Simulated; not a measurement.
# TiSi (model cell, started as CsCl type): a soft mode frozen in

Aim: this structure of TiSi (model cell, started as CsCl type) is to be tested for unstable modes, and one is followed downhill.

Program: an electronic-structure code. Level of theory: DFT PBEsol, scalar-relativistic, plane waves, PAW. Results are calculated unless marked as measured.

The structure was built from a prototype and need not be the compound's stable phase.

## 1. Set-up

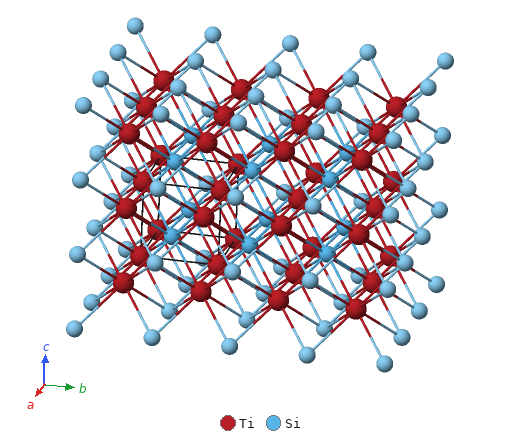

Start, viewed slightly off an axis; titanium red, silicon blue. 2×3×2 cells are drawn. Some periodic images of atoms are drawn too.

## 2. Response at finite wavevector

The cell comes from relaxations at this level that are not shown. Stability and thermal properties need the whole zone. Linear response on a 4×4×4 q mesh gives force constants as far as a supercell of that size would.

File input.yaml:

```yaml
crystal:
  lattice:
    - [3.0785452698, 0.0, 0.0]
    - [0.0, 3.0785452698, 0.0]
    - [0.0, 0.0, 3.0785452698]
  atoms:
    - { symbol: Ti, position: [0.0, 0.0, 0.0] }
    - { symbol: Si, position: [0.5, 0.5, 0.5] }
kpoints:
  mp_grid: { grid: [12, 12, 12] }
hamiltonian:
  xc: pbesol
scf:
  occupations: { method: methfessel_paxton, width: 0.15 }
output:
  eigenvalues: true
phonons:
  method: dfpt
  qmesh: [4, 4, 4]
  temperatures: { t_max: 1000, t_step: 50 }
  qpath:
    path:
      - [[0.0, 0.0, 0.0], [0.0, 0.5, 0.0], [0.5, 0.5, 0.0], [0.0, 0.0, 0.0], [0.5, 0.5, 0.5], [0.0, 0.5, 0.0]]
      - [[0.5, 0.5, 0.5], [0.5, 0.5, 0.0]]
    npoints: 10
```

Started as:

```console
$ dft run input.yaml --threads 4 --pin off --max-ram 7168MiB --backend cpu --events-out ev --progress --plain --runs-dir out
```

Numbers of over 12 decimals in the logs are rounded to 6 here.

Output:

```text
Engine: dft, aarch64-unknown-linux-gnu
Pseudopotentials: kind: paw
Pseudopotential: Ti, paw, valence charge 12, recommended cutoff 420 eV (normal), Ti.paw
Pseudopotential: Si, paw, valence charge 4, recommended cutoff 420 eV (normal), Si.paw
Functional definition: PBEsol
  exchange = pbesol_x
  correlation = pbesol_c
Crystal: 2 atoms, lattice volume = 29.177 Å³
Basis set: ecut = 420 eV, 587 PW (Γ), exchange–correlation on 48×48×48 points (8 copies of the dense FFT grid, shifted against one another)
Bands: 12, of which v1, the nominal top of the filled ones, is band 8 counted from 1 (7 counted from 0)
Symmetry: 48 space group operations
k-points: 84 of 1728
Non-local potential: Ti, projectors of the file, l = 0: 3, l = 1: 2, l = 2: 3, l = 3: 1
Non-local potential: Si, projectors of the file, l = 0: 2, l = 1: 2, l = 2: 2
PAW form: soft (Blöchl's): semilocal exchange-correlation on the pseudo side does not see the compensation charge
PAW frozen core: Ti, regenerated for the run's functional, and the local potential with it (the file was generated under x = pbe(κ = 0.804, μ = 0.219515), c = pbe(β = 0.066725))
PAW frozen core: Si, regenerated for the run's functional, and the local potential with it (the file was generated under x = pbe(κ = 0.804, μ = 0.219515), c = pbe(β = 0.066725))
PAW one-centre angular grid: Ti, 590 points (default); XC on 64 Gauss nodes
PAW one-centre angular grid: Si, 110 points (default); XC on 64 Gauss nodes
Initial density: superposition of atomic densities (neutral atoms: chi_scale 0, normalization atom), corrected by the library's trained network
Initial wavefunctions: pseudopotential atomic-orbital guess
Functional: x = pbesol(κ = 0.804, μ = 0.123457), c = pbesol(β = 0.046)
SCF iter   1: F=—  HF=-3096.096648 eV  |F-HF|=—  |Δ(HF+E_count)|=         —  Δρ=5.16e-3  dr2=1.29e-2  ethr=1.77e-3  ⟨swp⟩=5.0  Hψ=5329  notcnv=0
preconditioner: auto → none  [metal: Δε(μ)=0.028 eV  Ē_g=6.026 eV  σ=0.150 eV  W_gap=0.16  n_scr=6 (ndim 8)  ℏωp=19.4 eV  f_vac=0.000  D(μ)=3.27/eV (n_scr^D=32)  sad-step TF]
SCF iter   2: F=—  HF=-3096.095235 eV  |F-HF|=—  |Δ(HF+E_count)|=   1.41e-3  S|Δr|=    0.00e0  Δρ=3.84e-3  dr2=8.04e-3  ethr=8.09e-5  ⟨swp⟩=1.0  Hψ=1680  notcnv=0
SCF iter   3: F=—  HF=-3096.093582 eV  |F-HF|=—  |Δ(HF+E_count)|=   1.65e-3  S|Δr|=    0.00e0  Δρ=7.31e-4  dr2=9.36e-5  ethr=5.03e-5  ⟨swp⟩=2.1  Hψ=1221  notcnv=0
SCF iter   4: F=—  HF=-3096.093572 eV  |F-HF|=—  |Δ(HF+E_count)|=   1.04e-5  S|Δr|=    0.00e0  Δρ=1.40e-4  dr2=1.37e-6  ethr=5.85e-7  ⟨swp⟩=2.6  Hψ=1625  notcnv=0
SCF iter   5: F=—  HF=-3096.093572 eV  |F-HF|=—  |Δ(HF+E_count)|=   1.35e-7  S|Δr|=    0.00e0  Δρ=1.13e-5  dr2=4.34e-8  ethr=8.54e-9  ⟨swp⟩=2.4  Hψ=1352  notcnv=0
SCF iter   6: F=—  HF=-3096.093572 eV  |F-HF|=—  |Δ(HF+E_count)|=   6.91e-9  S|Δr|=    0.00e0  Δρ=1.30e-6  dr2=4.16e-10  ethr=2.71e-10  ⟨swp⟩=2.3  Hψ=1329  notcnv=0
SCF iter   7: F=-3096.093572 eV  HF=-3096.093572 eV  |F-HF|=9.09e-13  |Δ(HF+E_count)|=  5.32e-11  S|Δr|=    0.00e0  Δρ=5.66e-8  dr2=6.68e-13  ethr=1.00e-12  ⟨swp⟩=3.9  Hψ=4266  notcnv=0
SCF 1 converged in 7 iterations: F = -3096.093572 eV  dr2 = 6.68e-13
  greatest PAW one-centre occupation: 0.999 electrons in one spin orbital (limit 2), on the Ti atom at site 0 (counted from 0), in its partial waves of l = 0
Initial density: read from a saved state, or passed on in memory by an earlier SCF of this step, an earlier step, the calling program or the single point that the run made first
iter 1 solved again at ethr=6.88e-9 eV; its pass at ethr=3.10e-3 eV (dr2=1.10e-6 eV) is discarded
SCF iter   1: F=—  HF=-3096.093572 eV  |F-HF|=—  |Δ(HF+E_count)|=         —  Δρ=6.35e-8  dr2=3.84e-13  ethr=6.88e-9  ⟨swp⟩=3.0  Hψ=8410  notcnv=0
eigensolver tolerance schedule: the retry pair's looser diagonalisation over-reported the residual by 2867937.90 of it (diagonalisation noise at an unbounded share of the residual, at the tolerance the schedule requests for it); recorded, not acted on — ethr = c·dr2/N_el stays at c = 1.0e-1
preconditioner: auto → none  [metal: Δε(μ)=0.025 eV  Ē_g=6.052 eV  σ=0.150 eV  W_gap=0.14  n_scr=6 (ndim 8)  ℏωp=19.4 eV  f_vac=0.000  D(μ)=3.28/eV (n_scr^D=32)]
SCF iter   2: F=-3096.093572 eV  HF=-3096.093572 eV  |F-HF|=1.36e-12  |Δ(HF+E_count)|=  9.81e-10  S|Δr|=    0.00e0  Δρ=5.56e-8  dr2=1.16e-12  ethr=1.00e-12  ⟨swp⟩=4.2  Hψ=3676  notcnv=0
SCF 2 converged in 2 iterations: F = -3096.093572 eV  dr2 = 1.16e-12
phonons: the bands overlap, so this run is a metal and interpolates without the dipole-dipole term. If the crystal is really an insulator or semiconductor, its LO-TO splitting is missing
NSCF: frozen V_eff on 84 k-points
NSCF: frozen V_eff on 196 k-points
DFPT response loops at q = (0, 0, 0) (fractional): preconditioner auto → Kerker (q_TF=auto, 2.468 Å⁻¹) (partly filled bands, converged f_vac=0.000); β = 1.00, the filter's whole step (`scf.mixing.beta` (0.50) is not read by the response loops under this deck's `scf.mixing.preconditioner`; to damp them name `kerker` or `kerker_dos`, under which they read `scf.mixing.beta`, and type it under 1.00, their step now; both keys bind the ground state too); Broyden in place of MSR1
NSCF: frozen V_eff on 1176 k-points
DFPT response loops at q = (0, 0, 0.25) (fractional): mixed as the last ones told, above
NSCF: frozen V_eff on 686 k-points
DFPT response loops at q = (0, 0, -0.5) (fractional): mixed as the last ones told, above
NSCF: frozen V_eff on 2016 k-points
DFPT response loops at q = (0, 0.25, 0.25) (fractional): mixed as the last ones told, above
NSCF: frozen V_eff on 1176 k-points
DFPT response loops at q = (0, 0.25, -0.5) (fractional): mixed as the last ones told, above
NSCF: frozen V_eff on 686 k-points
DFPT response loops at q = (0, -0.5, -0.5) (fractional): mixed as the last ones told, above
NSCF: frozen V_eff on 1872 k-points
DFPT response loops at q = (0.25, 0.25, 0.25) (fractional): mixed as the last ones told, above
NSCF: frozen V_eff on 2016 k-points
DFPT response loops at q = (0.25, 0.25, -0.5) (fractional): mixed as the last ones told, above
NSCF: frozen V_eff on 1176 k-points
DFPT response loops at q = (0.25, -0.5, -0.5) (fractional): mixed as the last ones told, above
NSCF: frozen V_eff on 392 k-points
DFPT response loops at q = (-0.5, -0.5, -0.5) (fractional): mixed as the last ones told, above
SCF converged after 7 iterations
Stability not checked: this state was not tested for a lower state beside it, because cold or Methfessel-Paxton smearing, or corrected tetrahedra, fill the levels in a way that the test cannot read (fill_not_monotonic; see scf.lower_state_search)
Free energy (F): -3096.093572 eV
Harris-Foulkes:  -3096.093572 eV  (|F-HF|=9.09e-13)
Internal energy: -3096.093027 eV  (E = F + TS)
E sigma→0 (E₀):  -3096.093436 eV
Entropy (-TS):   -0.000545 eV (-0.273 meV/atom)
Fermi energy:    13.264895 eV
Step filling:    the computed levels leave a gap of 0.0152 eV = 0.1 smearing widths at the electron count; against every level under it full and every level over it empty, smearing changes F+E_penalty+E_count by +0.143 meV and its σ→0 estimate by +0.279 meV
--- Per-component energies (eV) ---
  E_band       = -127.331636
  E_kinetic    = 316.728291
  E_local      = -928.353150  (includes V_loc(G=0)·N_el)
  E_nonlocal   = 35.761761
  E_hartree    = 396.685520
  E_xc         = -153.543836
  E_vxc        = -171.172234  (∫ρ·V_xc dr)
  E_paw        = -1521.796854  (= ΣΔE_a)
  E_vpaw       = -173.667486  (= ΣTr[D̂ρ^β])
  E_aug_tail   = 0.000117  (compensation charges beyond the density's cutoff)
  E_ewald      = -1241.745820
  E_core_change = 0.170945  (= ΣΔE_core)
  E_smearing   = -0.000545  (= −TS)
  E_closure    = 0.000000  (closes the sum)
  Σ components = -3096.093572   (vs F -3096.093572, Δ=0.00e0)
--- Band table (eV; the first three rows and the last of 84) ---
  k-point 0: bands = [... 4 lower, 1.8219, 11.6352, 11.6352, 15.3784, 15.3784, 15.3784, 15.8607, 15.8607]
  k-point 1: bands = [... 4 lower, 1.9355, 11.4739, 11.6951, 14.8276, 14.8276, 15.3964, 15.6207, 16.4861]
  k-point 2: bands = [... 4 lower, 2.2703, 10.8903, 11.8669, 14.1820, 14.1820, 15.3517, 15.4461, 17.3627]
  k-point 83: bands = [... 4 lower, 8.8864, 8.8864, 8.8864, 9.8629, 16.2695, 16.2695, 16.2695, 16.6097]
--- Phonons (Γ-DFPT): 2 representative perturbations + reference (Σ response iterations 6) ---
  ASR residual: 8.262e-6 → 0.000e0 eV/Å²; symmetrization residual: 1.590e-6 eV/Å²
  ASR residual per site (eV/Å²): 8.26e-6 3.03e-6
  Γ frequencies (cm⁻¹): 0.00 0.00 0.00 275.55 275.55 275.55
--- Phonons (arbitrary-q DFPT): 10 irreducible q on the 4×4×4 mesh ---
  q = [0.0000, 0.0000, 0.0000] (star 1, of the zone-centre solve; hermiticity 6.44e-7, symmetrization 4.24e-12): -0.00 -0.00 0.00 275.55 275.55 275.55
  q = [0.0000, 0.0000, 0.2500] (star 6, 4 solved perturbations in 1848 linear systems a pass and spin channel, the states on 588 of 1728 k-point pairs; hermiticity 9.69e-7, symmetrization 3.17e-12): -119.40 -119.40 -107.96 261.22 261.22 279.04
  q = [0.0000, 0.0000, -0.5000] (star 3, 4 solved perturbations in 1078 linear systems a pass and spin channel, the states on 343 of 1728 k-point pairs; hermiticity 2.64e-14, symmetrization 1.57e-12): -114.28 -114.28 166.98 181.79 188.51 188.51
  q = [0.0000, 0.2500, 0.2500] (star 12, 4 solved perturbations in 3108 linear systems a pass and spin channel, the states on 1008 of 1728 k-point pairs; hermiticity 6.93e-7, symmetrization 7.64e-14): -193.58 -56.26 148.64 182.59 253.70 301.22
  q = [0.0000, 0.2500, -0.5000] (star 12, 6 solved perturbations on 588 of 1728 k-point pairs; hermiticity 2.73e-7, symmetrization 9.99e-15): -140.37 -94.76 107.84 203.60 266.76 271.35
  q = [0.0000, -0.5000, -0.5000] (star 3, 4 solved perturbations in 1078 linear systems a pass and spin channel, the states on 343 of 1728 k-point pairs; hermiticity 2.70e-8, symmetrization 4.10e-13): -191.42 -191.42 130.60 175.98 304.80 304.80
  q = [0.2500, 0.2500, 0.2500] (star 8, 2 solved perturbations on 936 of 1728 k-point pairs; hermiticity 4.59e-7, symmetrization 1.08e-12): -146.03 -146.03 83.82 242.20 264.84 264.84
  q = [0.2500, 0.2500, -0.5000] (star 12, 4 solved perturbations in 3108 linear systems a pass and spin channel, the states on 1008 of 1728 k-point pairs; hermiticity 3.17e-7, symmetrization 3.01e-13): -127.21 -111.69 128.73 175.92 265.79 274.12
  q = [0.2500, -0.5000, -0.5000] (star 6, 4 solved perturbations in 1848 linear systems a pass and spin channel, the states on 588 of 1728 k-point pairs; hermiticity 2.33e-9, symmetrization 2.51e-13): -110.17 -110.17 158.00 173.70 256.47 256.47
  q = [-0.5000, -0.5000, -0.5000] (star 1, 2 solved perturbations on 196 of 1728 k-point pairs; hermiticity 1.55e-14, symmetrization 2.55e-12): 80.87 80.87 80.87 164.57 164.57 164.57
  sum rule: each row above includes the acoustic sum rule's correction from the zone centre's row sums; it moved no ω² by more than (0.22 cm⁻¹)²
  mesh force constants: q→R imaginary residual 8.76e-18; ASR residual 8.262e-6 → 0.000e0 eV/Å²; symmetrization residual 1.998e-15 eV/Å²
  interpolated dispersion: 62 rows × 6 modes
  density of states and harmonic sums: on the 20×20×20 q-mesh, interpolated from the force constants of a 4×4×4 supercell (no non-analytic term)
  largest difference from the sums on the solved wave vectors: F 4.00e-2 eV, S 5.10e-5 and C_V 1.37e-5 eV/K
  zero-point energy: 0.052374 eV/cell   skipped modes (ω ≤ 0): 559, of them read as no rigid motion or as one in doubt: 556 (1.950e0 modes/cell left out, lowest -193.58 cm⁻¹)   left out of the sums: 3.25e-1 of the cell's modes: C_V's classical limit lies that fraction below 3 k_B per atom; for a crystal, a wire or a layer, F and S can be off by more, and a phonons.interpolated_qmesh denser along its periods is the remedy for the sampling
```

Wall time 2 min (4 threads of Arm Neoverse V2, shared host); peak memory 1.2 GiB; 7.5 min of CPU time.

This step gave:

- volume per atom: 14.59 Å³
- gap on the k-mesh: 0 eV
- sum-rule residual before enforcement: 8.26e-6 eV/Å²
- lowest frequency on the path: -193.6 cm⁻¹
- point group: m-3m
- highest frequency on the path or at a solved wavevector: 304.8 cm⁻¹
- highest optical mode at the zone centre (no LO-TO term): 275.6 cm⁻¹
- lowest optical zone-centre mode: 275.6 cm⁻¹
- lowest mode on the q mesh (acoustic modes at Γ apart): -193.6 cm⁻¹

Frequencies (cm⁻¹) solved at each irreducible wavevector; negative means imaginary. Frequencies by wavevector, by row:

```csv
q in reciprocal lattice units,star,mode 1,mode 2,mode 3,mode 4,mode 5,mode 6
0 0 0,1,0,0,0,275.6,275.6,275.6
0 0 0.25,6,-119.4,-119.4,-108,261.2,261.2,279
0 0 -0.5,3,-114.3,-114.3,167,181.8,188.5,188.5
0 0.25 0.25,12,-193.6,-56.3,148.6,182.6,253.7,301.2
0 0.25 -0.5,12,-140.4,-94.8,107.8,203.6,266.8,271.4
0 -0.5 -0.5,3,-191.4,-191.4,130.6,176,304.8,304.8
0.25 0.25 0.25,8,-146,-146,83.8,242.2,264.8,264.8
0.25 0.25 -0.5,12,-127.2,-111.7,128.7,175.9,265.8,274.1
0.25 -0.5 -0.5,6,-110.2,-110.2,158,173.7,256.5,256.5
-0.5 -0.5 -0.5,1,80.9,80.9,80.9,164.6,164.6,164.6
```

Interpolated from a 4×4×4 q mesh. The phonon branches at the labelled points (cm⁻¹):

```csv
point,branch 1,branch 2,branch 3,branch 4,branch 5,branch 6
Γ,0,0,0,276,276,276
X,-114,-114,167,182,188,188
M,-191,-191,131,176,305,305
Γ,0,0,0,276,276,276
R,81,81,81,165,165,165
X,-114,-114,167,182,188,188
jump to R,81,81,81,165,165,165
M,-191,-191,131,176,305,305
```

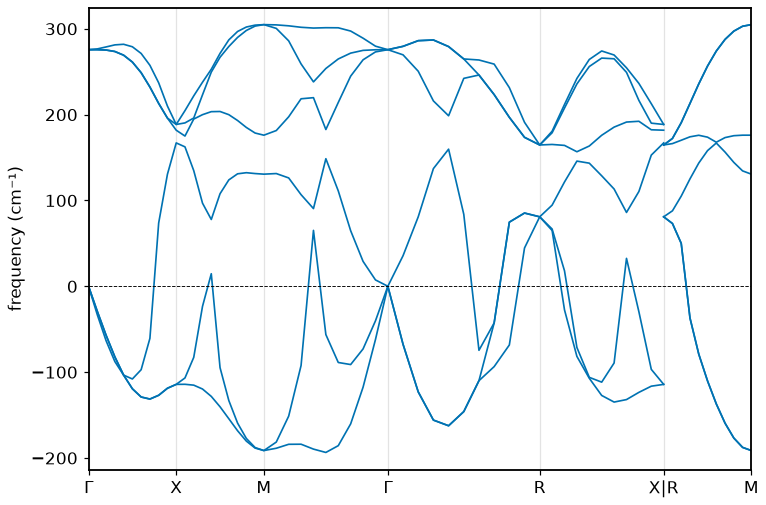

Phonon branches along the path.

Symmetry leaves 10 wavevectors to solve. The lowest mode among them, the acoustic zeros apart, lies at q = (0, 0.25, 0.25) and is imaginary, 193.6i cm⁻¹, so the energy falls along it.

## 3. The mode frozen in, largest atomic shift 0 Å

The mode followed lies at q = (0, -0.5, -0.5) with frequency 191.4i cm⁻¹ and is 2-fold degenerate, one of the unstable modes though not the softest. At small amplitude the distorted cell has space group no. 51 by a symmetry search on the positions. The undistorted cell that holds it gives the zero of energy on the same k mesh.

System of this step: TiSi (model cell, started as CsCl type). Symmetry: Pm-3m, No. 221, cubic system. Conventional cell: a = 3.079 Å, b = 3.079 Å, c = 3.079 Å, α = 90.00°, β = 90.00°, γ = 90.00°. Ti has 8 Si at 2.67 Å nearest. Nearest to Si lie 8 Ti at 2.67 Å. Farther neighbours are not listed.

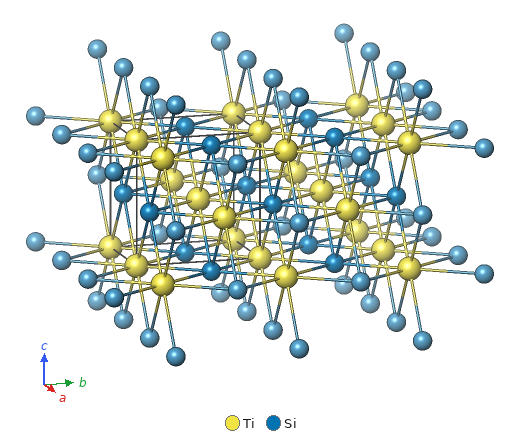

The cell of this step (titanium yellow, silicon blue). 2×2×1 cells are drawn. Some periodic images of atoms are drawn too.

File input.yaml:

```yaml
crystal:
  lattice:
    - [-3.0785452698, 0.0, 0.0]
    - [0.0, -3.0785452698, -3.0785452698]
    - [0.0, -3.0785452698, 3.0785452698]
  atoms:
    - { symbol: Ti, position: [0.0, 0.0, 0.0] }
    - { symbol: Ti, position: [0.0, 0.5, 0.5] }
    - { symbol: Si, position: [0.5, 0.0, 0.5] }
    - { symbol: Si, position: [0.5, 0.5, 0.0] }
kpoints:
  mp_grid: { grid: [12, 8, 8] }
hamiltonian:
  xc: pbesol
scf:
  occupations: { method: methfessel_paxton, width: 0.15 }
output:
  forces: true
  stress: true
  eigenvalues: true
```

Output:

```text
[...]
Crystal: 4 atoms, lattice volume = 58.353 Å³
Basis set: ecut = 420 eV, 1139 PW (Γ), exchange–correlation on 48×60×60 points (8 copies of the dense FFT grid, shifted against one another)
Bands: 20, of which v1, the nominal top of the filled ones, is band 16 counted from 1 (15 counted from 0)
Symmetry: 32 space group operations
[...]
k-points: 105 of 768
[...]
--- Band table (eV; the first three rows and the last of 105) ---
  k-point 0: bands = [... 12 lower, 11.6353, 11.6366, 11.6951, 14.0467, 14.0467, 15.3793, 15.3802, 15.3802]
  k-point 1: bands = [... 12 lower, 11.5313, 11.6381, 12.1017, 13.9762, 14.0935, 14.6839, 14.8372, 15.3252]
  k-point 2: bands = [... 12 lower, 11.2608, 11.5351, 12.7300, 13.8088, 13.8283, 14.2284, 14.2867, 15.1707]
  k-point 104: bands = [... 12 lower, 9.8042, 9.8042, 11.6922, 11.6922, 14.0458, 14.0458, 14.0471, 14.0471]
[key lines of the parts left out:]
SCF converged after 6 iterations
Free energy (F): -6192.189059 eV
Fermi energy:    13.266869 eV
P = ⅓ Tr σ = -0.0234 GPa (-0.234 kbar)
```

Wall time 1.4 s (4 threads); peak memory 0.41 GiB; 5.2 s of CPU time.

Numbers from this step:

| Property | Result |
| --- | --- |
| pressure | -0.02338 GPa |
| energy from the undistorted cell | 0 meV/atom |

The run ends at a pressure of -0.02 GPa.

## 4. The mode frozen in, largest atomic shift 0.32 Å

The atoms are moved along the unstable eigenvector, the largest shift by 0.32 Å, with the cell fixed.

input.yaml, the sections that differ from step 3:

```yaml
crystal:
  lattice:
    - [-3.0785452698, 0.0, 0.0]
    - [0.0, -3.0785452698, -3.0785452698]
    - [0.0, -3.0785452698, 3.0785452698]
  atoms:
    - { symbol: Ti, position: [0.0, 0.0544270569, 0.0] }
    - { symbol: Ti, position: [0.0, 0.4455729431, 0.5] }
    - { symbol: Si, position: [0.5, -0.0735003549, 0.5] }
    - { symbol: Si, position: [0.5, 0.5735003549, 0.0] }
# kpoints, hamiltonian, scf, output: as in step 3
```

Output:

```text
[...]
Crystal: 4 atoms, lattice volume = 58.353 Å³
Basis set: ecut = 420 eV, 1139 PW (Γ), exchange–correlation on 48×60×60 points (8 copies of the dense FFT grid, shifted against one another)
Bands: 20, of which v1, the nominal top of the filled ones, is band 16 counted from 1 (15 counted from 0)
Symmetry: 8 space group operations
[...]
k-points: 175 of 768
[...]
--- Band table (eV; the first three rows and the last of 175) ---
  k-point 0: bands = [... 12 lower, 11.4131, 11.6480, 12.2379, 13.9044, 14.0671, 14.8069, 15.1682, 15.3128]
  k-point 1: bands = [... 12 lower, 11.6566, 11.6975, 12.2527, 13.9568, 14.0038, 14.3201, 15.0671, 15.1514]
  k-point 2: bands = [... 12 lower, 11.5698, 11.7096, 12.6897, 13.5538, 13.8824, 14.1074, 14.4998, 15.0611]
  k-point 174: bands = [... 12 lower, 9.7299, 9.7299, 12.2115, 12.2115, 14.1014, 14.1014, 14.4500, 14.4500]
[key lines of the parts left out:]
SCF converged after 6 iterations
Free energy (F): -6192.486300 eV
Fermi energy:    13.346772 eV
P = ⅓ Tr σ = -1.7804 GPa (-17.804 kbar)
```

It took 2.3 s on 4 threads; peak memory 0.46 GiB.

This step gave:

* pressure: -1.780 GPa
* energy from the undistorted cell: -74.47 meV/atom

The energy, extrapolated to zero smearing, is -74.47 meV/atom against the undistorted cell.

The run ends at a pressure of -1.78 GPa, with forces up to 0.27 eV/Å.

## 5. Energy along the mode, all amplitudes (two of the runs are shown above)

An imaginary frequency means negative curvature, so the energy should fall and then rise again as anharmonic terms take over.

Numbers from this step:

```yaml
depth_at_the_lowest_point_sampled: 74.47 meV/atom
largest_atomic_shift_at_that_point: 0.32 Å
```

Energy from the parent against largest atomic shift:

```csv
largest atomic shift (Å),energy from the parent (meV/atom)
0.000,0
0.040,-3.02
0.080,-11.5
0.140,-30.3
0.220,-57.9
0.320,-74.5
0.450,-37.4
0.600,103
```

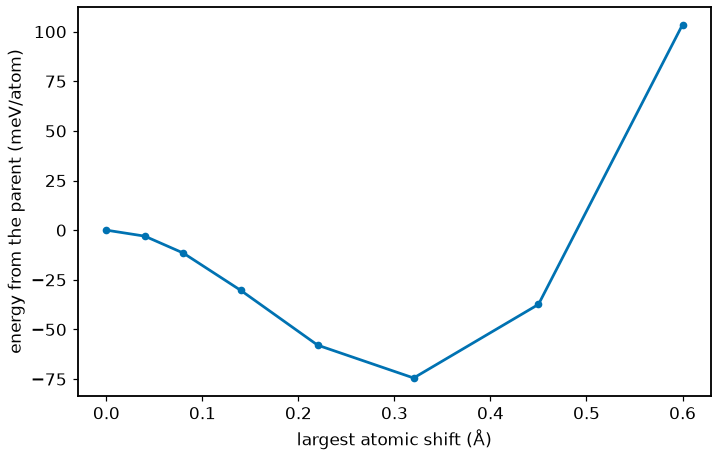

Energy from the parent against largest atomic shift.

Displacement at unit largest shift by atom:

```csv
atom,x (Å),y (Å),z (Å),size
Ti1,0.000,-0.524,-0.524,0.741
Ti2,0.000,0.524,0.524,0.741
Si3,0.000,0.707,0.707,1.000
Si4,0.000,-0.707,-0.707,1.000
```

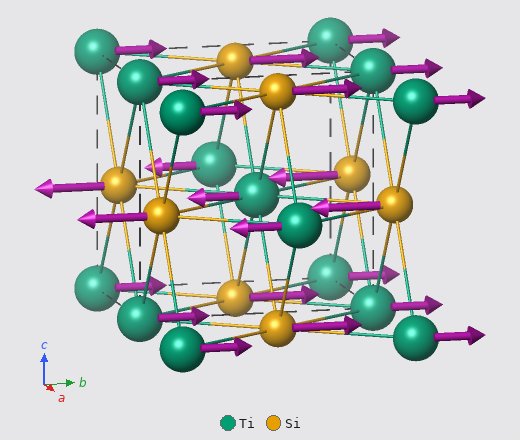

Displacement at unit largest shift as arrows, the longest 1.000 Å. 2×1×1 cells are drawn. Some periodic images of atoms are drawn too.

The lowest of the steps tried is at 0.32 Å, 74.5 meV/atom below the parent; the bottom of the well need not coincide with a step.

(Part 1 of 2 ends here.)

[Logs are printed without paths, hosts, clocks, repeated set-up lines and the standing remarks that a program may print on its own settings, such as how far it seeks lower states.]

[Hosts, paths, dates, database ids (printed as entryN), source tags and the programs' standing remarks are cut or masked in the printed files.]
